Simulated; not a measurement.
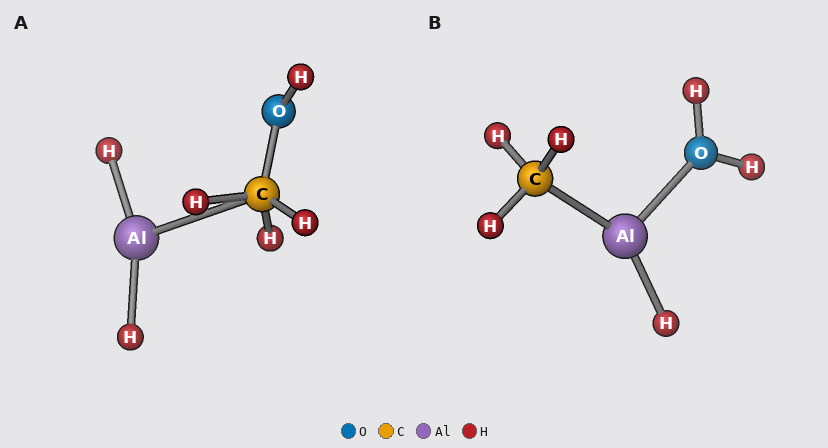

2 stationary structures of one formula. Charge +1, singlet. Geometries: PBE0-D4/def2-TZVP. Electronic energies: PBE0-D4/def2-TZVP, without zero-point energy. No frequency run is at hand to confirm each as a minimum. Each is one conformer, not always the lowest.

### Rank them by energy, lowest first.

B is lowest; A lies 2.738 eV above it.

Time and hardware: of two timed runs behind this (PBE0-D4/def2-TZVP), the shorter took 18 s of wall time and the longer 49 s, on 2 threads of Arm Neoverse V2. Shared hosts; development build.
